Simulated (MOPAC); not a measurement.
# Frequency calculation of WSO3 (charge −2)

- system: WSO3, charge −2
- method: PM6, closed shell, COSMO solvent water (MOPAC 23.2.5)

The geometry was optimised with PM6.

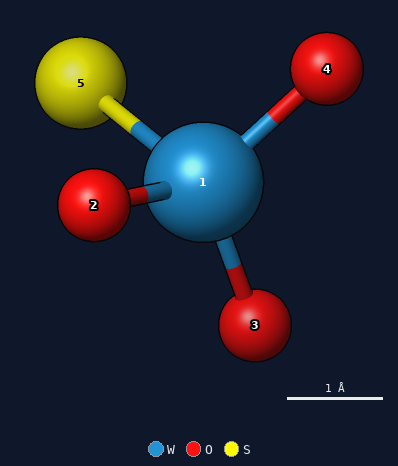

Figure 1. The structure as given in the input (ball-and-stick view, seen at a tilt; atoms are numbered from 1 in the order of the input). Sticks mark near contacts.

The input (input.mop)
```
FORCE PRECISE THERMO(100,1000,300) EPS=78.4 CHARGE=-2 PM6 AUX(PRECISION=6) T=10M THREADS=1
job O3SW

W      0.090623 +1     0.164447 +1     0.080020 +1
O      0.001953 +1     0.019212 +1     1.865055 +1
O      1.738170 +1     0.003564 +1    -0.608810 +1
O     -0.891409 +1     1.497454 +1    -0.611633 +1
S     -0.996293 +1    -1.752251 +1    -0.678626 +1
```

Command:
```bash
mopac input.mop
```

What the program printed
```
MOPAC v23.2.5
PM6 CALCULATION RESULTS

 *  PM6        - The PM6 Hamiltonian to be used
 *
 *
 *
 *                 CHARGE ON SYSTEM = -2
 *
 *
 *
 *  EPS=78.4   - USE COSMO IMPLICIT SOLVATION MODEL
 *  PRECISE    - TIGHTER CRITERIA TO BE USED
 *  FORCE      - FORCE CALCULATION SPECIFIED
 *  THREADS=1  - MULTI-THREADING NOT USED
 *  AUX        - OUTPUT AUXILIARY INFORMATION
 *  THERMO     - THERMODYNAMIC QUANTITIES TO BE CALCULATED
FORCE PRECISE THERMO(100,1000,300) EPS=78.4 CHARGE=-2 PM6 AUX(PRECISION=6) T=10M THREADS=1
 job O3SW

   ATOM   CHEMICAL          X               Y               Z
  NUMBER   SYMBOL      (ANGSTROMS)     (ANGSTROMS)     (ANGSTROMS)

     1       W          0.09062300  *   0.16444700  *   0.08002000  *
     2       O          0.00195300  *   0.01921200  *   1.86505500  *
     3       O          1.73817000  *   0.00356400  *  -0.60881000  *
     4       O         -0.89140900  *   1.49745400  *  -0.61163300  *
     5       S         -0.99629300  *  -1.75225100  *  -0.67862600  *

          CARTESIAN COORDINATES

    NO.       ATOM           X           Y           Z

     1         W          0.0906      0.1644      0.0800
     2         O          0.0020      0.0192      1.8651
     3         O          1.7382      0.0036     -0.6088
     4         O         -0.8914      1.4975     -0.6116
     5         S         -0.9963     -1.7523     -0.6786

           Empirical Formula: O3 W S  =     5 atoms

      MOLECULAR POINT GROUP   :   C3v

      RHF CALCULATION, NO. OF DOUBLY OCCUPIED LEVELS = 16

          HEAT OF FORMATION =    -325.788077 KCALS/MOLE

          CARTESIAN COORDINATE DERIVATIVES

   NUMBER  ATOM         X            Y            Z

     1       W      0.059971    -0.163620    -0.837888
     2       O      0.096015     0.036762     0.151563
     3       O      0.085462     0.221557    -0.110694
     4       O     -0.003578    -0.075715    -0.066523
     5       S     -0.237869    -0.018983     0.863542

 DIPOLE           X         Y         Z       TOTAL
 POINT-CHG.     2.243     3.509     8.475     9.443
 HYBRID         0.094     0.136     0.398     0.431
 SUM            2.337     3.645     8.873     9.873

          GRADIENT NORM =   1.28352

                              **** WARNING ****

           GRADIENT IS VERY LARGE FOR A THERMO CALCULATION
           RESULTS ARE LIKELY TO BE INACCURATE IF THERE ARE
           ANY LOW-LYING VIBRATIONS (LESS THAN ABOUT 400CM-1)
           GRADIENT NORM SHOULD BE LESS THAN ABOUT 1.0 FOR THERMO
           TO GIVE ACCURATE RESULTS

          TIME FOR SCF CALCULATION =    0.01

          TIME FOR DERIVATIVES     =    0.00

          MOLECULAR WEIGHT =  263.91

          ROTATIONAL CONSTANTS IN CM(-1)

          A =    0.11536984   B =    0.06910876   C =    0.06903199

           PRINCIPAL MOMENTS OF INERTIA IN UNITS OF 10**(-40)*GRAM-CM**2

          A =      242.6349   B =      405.0536   C =      405.5041

          ORIENTATION OF MOLECULE IN FORCE CALCULATION

    NO.       ATOM         X         Y         Z

     1          W       0.0487    0.0754    0.1872
     2          O       1.8418    0.0754    0.1872
     3          O      -0.7054    1.7020    0.1872
     4          O      -0.6992   -1.1050    1.3128
     5          S      -0.4975   -0.7679   -1.9155

    FIRST DERIVATIVES WILL BE USED IN THE CALCULATION OF SECOND DERIVATIVES

          ESTIMATED TIME TO COMPLETE CALCULATION =        0.94 SECONDS

    FOR POINT-GROUP C3v  THERE ARE   6 UNIQUE SYMMETRY FUNCTIONS.

 STEP:   1 TIME =     0.02 SECS, INTEGRAL =      0.02 TIME LEFT:    599.96
 STEP:   2 TIME =     0.03 SECS, INTEGRAL =      0.05 TIME LEFT:    599.93
 STEP:   3 TIME =     0.02 SECS, INTEGRAL =      0.07 TIME LEFT:    599.91
 STEP:   4 TIME =     0.02 SECS, INTEGRAL =      0.10 TIME LEFT:    599.89
 STEP:   5 TIME =     0.02 SECS, INTEGRAL =      0.12 TIME LEFT:    599.86
 STEP:   6 TIME =     0.02 SECS, INTEGRAL =      0.14 TIME LEFT:    599.84
 STEP:   7                       INTEGRAL =      0.14 TIME LEFT:    599.84
 STEP:   8                       INTEGRAL =      0.14 TIME LEFT:    599.84
 STEP:   9                       INTEGRAL =      0.14 TIME LEFT:    599.84
 STEP:  10                       INTEGRAL =      0.14 TIME LEFT:    599.84
 STEP:  11                       INTEGRAL =      0.14 TIME LEFT:    599.84
 STEP:  12                       INTEGRAL =      0.14 TIME LEFT:    599.84
 STEP:  13 TIME =     0.02 SECS, INTEGRAL =      0.17 TIME LEFT:    599.82
 STEP:  14 TIME =     0.02 SECS, INTEGRAL =      0.19 TIME LEFT:    599.79
 STEP:  15 TIME =     0.02 SECS, INTEGRAL =      0.21 TIME LEFT:    599.77

(To convert to Hartree/Bohr^2, multiply by (10^(-21) x N x a0^2)/(4.184 x 627.51) =  0.0642)

           FORCE MATRIX IN MILLIDYNES/ANGSTROM

                  W  1       O  2       O  3       O  4       S  5
 ------------------------------------------------------------------
     W    1  11.538155
     O    2   4.657043   5.171290
     O    3   4.938939   0.533738   5.171290
     O    4   4.879571   0.682770   0.533738   5.171290
     S    5   1.518470   0.380042   0.367318   0.450339   2.041671

          HEAT OF FORMATION =    -325.788077 KCALS/MOLE

          ZERO POINT ENERGY       5.499 KCAL/MOL

           NORMAL COORDINATE ANALYSIS (Total motion = 1 Angstrom)

   Root No.       1         2         3         4         5         6         7         8

                 1 E       1 E       1 A1      2 E       2 E       2 A1      3 E       3 E

                 175.8     175.8     227.8     273.0     273.0     338.6     771.3     771.3

           1   -0.0387   -0.0281   -0.0160   -0.0515    0.0035   -0.0291   -0.0569    0.0089
           2   -0.0245    0.0380   -0.0244    0.0012   -0.0478   -0.0446   -0.0029   -0.0583
           3    0.0200   -0.0078   -0.0609    0.0130    0.0182   -0.1114    0.0161    0.0210
           4   -0.0405   -0.0295   -0.0012   -0.0394    0.0032    0.0257    0.4700   -0.0740
           5   -0.0898   -0.1112    0.1100    0.0722    0.4188   -0.0130   -0.0038   -0.0091
           6   -0.2911   -0.1925    0.2752    0.0891   -0.1758   -0.0324   -0.0033    0.0046
           7    0.0217    0.1085    0.1027    0.3341    0.2144   -0.0220    0.0653   -0.1994
           8    0.0033    0.1000    0.0434    0.1731    0.0600    0.0183   -0.1620    0.4235
           9   -0.0595    0.3336    0.2746   -0.2041    0.0141   -0.0307    0.0037   -0.0002
          10    0.1149   -0.0098    0.1025    0.2985   -0.2578   -0.0220    0.1173    0.1714
          11    0.1468   -0.0828    0.1579   -0.2588    0.0704   -0.0349    0.1988    0.2561
          12    0.3013   -0.1217    0.2286   -0.0351   -0.0474   -0.0101   -0.1846   -0.2459
          13    0.1741    0.1265   -0.0102   -0.0009    0.0000    0.1761    0.0006    0.0001
          14    0.1106   -0.1709   -0.0156   -0.0001    0.0000    0.2707   -0.0001   -0.0004
          15   -0.0899    0.0352   -0.0394    0.0003   -0.0000    0.6756   -0.0001    0.0001

   Root No.       9

                 3 A1

                 839.9

           1   -0.0028
           2   -0.0042
           3   -0.0106
           4    0.3196
           5   -0.0038
           6   -0.0106
           7   -0.1377
           8    0.2888
           9   -0.0087
          10   -0.1370
          11   -0.2153
          12    0.1930
          13   -0.0061
          14   -0.0104
          15   -0.0257

           MASS-WEIGHTED COORDINATE ANALYSIS (NORMAL COORDINATES)

   Root No.       1         2         3         4         5         6         7         8

                 1 E       1 E       1 A1      2 E       2 E       2 A1      3 E       3 E

                 175.8     175.8     227.8     273.0     273.0     338.6     771.3     771.3

           1   -0.2205   -0.1671   -0.0957   -0.2802    0.0198   -0.0864   -0.3133    0.0460
           2   -0.1397    0.2260   -0.1461    0.0065   -0.2700   -0.1325   -0.0157   -0.3030
           3    0.1137   -0.0466   -0.3650    0.0708    0.1029   -0.3308    0.0884    0.1092
           4   -0.0680   -0.0517   -0.0022   -0.0633    0.0054    0.0225    0.7634   -0.1134
           5   -0.1510   -0.1951    0.1945    0.1159    0.6980   -0.0114   -0.0061   -0.0140
           6   -0.4892   -0.3378    0.4869    0.1432   -0.2931   -0.0283   -0.0054    0.0071
           7    0.0364    0.1904    0.1817    0.5366    0.3573   -0.0192    0.1061   -0.3059
           8    0.0056    0.1755    0.0768    0.2780    0.1000    0.0160   -0.2632    0.6495
           9   -0.1000    0.5856    0.4858   -0.3277    0.0235   -0.0269    0.0059   -0.0003
          10    0.1930   -0.0173    0.1813    0.4795   -0.4298   -0.0193    0.1905    0.2628
          11    0.2467   -0.1453    0.2794   -0.4157    0.1173   -0.0305    0.3229    0.3927
          12    0.5063   -0.2137    0.4044   -0.0564   -0.0790   -0.0088   -0.2998   -0.3772
          13    0.4141    0.3144   -0.0257   -0.0020    0.0001    0.2183    0.0014    0.0003
          14    0.2630   -0.4247   -0.0391   -0.0002    0.0001    0.3355   -0.0001   -0.0008
          15   -0.2138    0.0875   -0.0987    0.0006   -0.0001    0.8374   -0.0003    0.0002

   Root No.       9

                 3 A1

                 839.9

           1   -0.0173
           2   -0.0259
           3   -0.0648
           4    0.5738
           5   -0.0067
           6   -0.0190
           7   -0.2472
           8    0.5184
           9   -0.0156
          10   -0.2459
          11   -0.3866
          12    0.3465
          13   -0.0154
          14   -0.0264
          15   -0.0652

          DESCRIPTION OF VIBRATIONS

 VIBRATION          2    1E          ATOM PAIR     ENERGY CONTRIBUTION    RADIAL
 FREQUENCY           175.79         W 1 -- O 3         +34.5% ( 68.1%)      7.3%
 TRANSITION DIPOLE   1.7409         W 1 -- S 5         +24.1% ( 56.9%)      0.0%
 TRAVEL (Ang.)       0.2342         W 1 -- O 2         +22.7% ( 55.3%)      4.8%
 REDUCED MASS        6.9949         W 1 -- O 4         +18.7% ( 50.2%)      3.1%
 EFFECTIVE MASS     42.4817
 FORCE CONSTANT      0.1274

 VIBRATION          3    1A1         ATOM PAIR     ENERGY CONTRIBUTION    RADIAL
 FREQUENCY           227.77         W 1 -- O 3         +31.6% ( 56.6%)      0.9%
 TRANSITION DIPOLE   3.0688         W 1 -- O 2         +31.6% ( 56.6%)      1.0%
 TRAVEL (Ang.)       0.1860         W 1 -- O 4         +31.5% ( 56.6%)      0.9%
 REDUCED MASS        8.5585         W 1 -- S 5          +5.3% ( 23.3%)    100.0%
 EFFECTIVE MASS     35.7029
 FORCE CONSTANT      0.2616

 VIBRATION          5    2E          ATOM PAIR     ENERGY CONTRIBUTION    RADIAL
 FREQUENCY           273.00         W 1 -- O 2         +54.9% ( 71.7%)      0.0%
 TRANSITION DIPOLE   2.3459         W 1 -- O 4         +21.3% ( 44.7%)      8.6%
 TRAVEL (Ang.)       0.1812         W 1 -- O 3         +15.2% ( 37.8%)     14.6%
 REDUCED MASS        7.5261         W 1 -- S 5          +8.6% ( 28.3%)      0.0%
 EFFECTIVE MASS     30.0700
 FORCE CONSTANT      0.3305

 VIBRATION          6    2A1         ATOM PAIR     ENERGY CONTRIBUTION    RADIAL
 FREQUENCY           338.57         W 1 -- S 5         +89.8% (100.1%)    100.0%
 TRANSITION DIPOLE   8.2039         W 1 -- O 3          +3.4% ( 19.5%)      9.5%
 TRAVEL (Ang.)       0.0857         W 1 -- O 4          +3.4% ( 19.5%)      9.6%
 REDUCED MASS       27.1114         W 1 -- O 2          +3.4% ( 19.5%)     10.0%
 EFFECTIVE MASS     45.9520
 FORCE CONSTANT      1.8310

 VIBRATION          8    3E          ATOM PAIR     ENERGY CONTRIBUTION    RADIAL
 FREQUENCY           771.33         W 1 -- O 3         +56.2% ( 79.3%)     98.2%
 TRANSITION DIPOLE   9.2113         W 1 -- O 4         +40.2% ( 67.1%)     94.8%
 TRAVEL (Ang.)       0.1017         W 1 -- O 2          +2.5% ( 16.7%)     21.3%
 REDUCED MASS        8.4516         W 1 -- S 5          +1.1% ( 11.3%)      0.0%
 EFFECTIVE MASS     25.2211
 FORCE CONSTANT      2.9626

 VIBRATION          9    3A1         ATOM PAIR     ENERGY CONTRIBUTION    RADIAL
 FREQUENCY           839.85         W 1 -- O 3         +33.3% ( 52.8%)     99.2%
 TRANSITION DIPOLE   4.0775         W 1 -- O 4         +33.3% ( 52.8%)     99.2%
 TRAVEL (Ang.)       0.1239         W 1 -- O 2         +33.3% ( 52.8%)     99.3%
 REDUCED MASS        5.2290
 EFFECTIVE MASS     16.4822
 FORCE CONSTANT      2.1731

      SYMMETRY NUMBER FOR POINT-GROUP C3v =  3

          SYSTEM IS A GROUND STATE

 job O3SW

          MOLECULE IS NOT LINEAR

          THERE ARE  9 GENUINE VIBRATIONS IN THIS SYSTEM
          THIS THERMODYNAMICS CALCULATION IS LIMITED TO
          MOLECULES WHICH HAVE NO INTERNAL ROTATIONS

                    CALCULATED THERMODYNAMIC PROPERTIES
                                          *
   TEMP. (K)   PARTITION FUNCTION   H.O.F.    ENTHALPY  HEAT CAPACITY ENTROPY
                                   KCAL/MOL   CAL/MOLE    CAL/K/MOL  CAL/K/MOL

 298.00  VIB.     0.1134D+02                  2033.6240    12.5702    11.6498
         ROT.     0.7507D+05                   888.2803     2.9808    25.2894
         INT.     0.8512D+06                  2921.9044    15.5510    36.9392
         TRA.     0.4145D+28                  1480.4672     4.9680    42.6085
         TOT.                     -325.788    4402.3715    20.5190    79.5477

 100.00  VIB.     0.1287D+01                   151.5258     4.8951     2.0163
         ROT.     0.1459D+05                   298.0806     2.9808    22.0346
         INT.     0.1878D+05                   449.6065     7.8759    24.0509
         TRA.     0.8057D+27                   496.8011     4.9680    37.1837
         TOT.                     -329.244     946.4075    12.8439    61.2346

 400.00  VIB.     0.3535D+02                  3411.3043    14.3011    15.6133
         ROT.     0.1167D+06                  1192.3226     2.9808    26.1669
         INT.     0.4127D+07                  4603.6269    17.2820    41.7802
         TRA.     0.6446D+28                  1987.2043     4.9680    44.0709
         TOT.                     -323.600    6590.8311    22.2500    85.8511

 700.00  VIB.     0.6054D+03                  8093.5811    16.4598    24.2920
         ROT.     0.2703D+06                  2086.5645     2.9808    27.8350
         INT.     0.1636D+09                 10180.1455    19.4406    52.1270
         TRA.     0.1492D+29                  3477.6075     4.9680    46.8511
         TOT.                     -316.533   13657.7530    24.4086    98.9781

1000.00  VIB.     0.5589D+04                 13151.0359    17.1474    30.2977
         ROT.     0.4615D+06                  2980.8064     2.9808    28.8982
         INT.     0.2579D+10                 16131.8423    20.1282    59.1959
         TRA.     0.2548D+29                  4968.0106     4.9680    48.6231
         TOT.                     -309.091   21099.8530    25.0962   107.8189

   *: NOTE: HEATS OF FORMATION ARE RELATIVE TO THE
            ELEMENTS IN THEIR STANDARD STATE AT 298K
              (=  Standard Enthalpy of Formation).

            Hvib:  Zero-point energy is not included.
                   frequencies of less than zero cm-1 are not included.
            Hrot = (3/2)RT
            Htra = (3/2)RT + pV = (5/2)RT

            Heat capacity is Cp, not Cv

           FORCE CONSTANT IN CARTESIAN COORDINATES (Millidynes/A)

    ATOM   CHEMICAL       X               Y               Z
   NUMBER   SYMBOL  FORCE CONSTANT  FORCE CONSTANT  FORCE CONSTANT

      1       W        7.450490        7.098797        3.865090
      2       O        5.539203        0.409469        0.309955
      3       O        1.332785        4.616925        0.308916
      4       O        1.340847        2.662743        2.255036
      5       S        0.302060        0.431504        1.621708

 *                    *
 * JOB ENDED NORMALLY *
 *                    *

 TOTAL JOB TIME:             0.25 SECONDS

 == MOPAC DONE ==
```

Results in brief

```json
{"quantity": "outcome", "value": "converged"}
{"quantity": "heat of formation", "value": "−325.79 kcal/mol"}
{"quantity": "basis functions", "value": "30"}
{"quantity": "zero-point energy", "value": "0.008763 hartree"}
{"quantity": "wavenumbers, lowest and highest", "value": "176 and 840 cm⁻¹"}
{"quantity": "hardware", "value": "1 thread of AMD EPYC (Zen 4), 64 GiB of memory available, shared host"}
{"quantity": "peak memory", "value": "0.16 GiB"}
```

MOPAC's energies along a path are heats of formation.
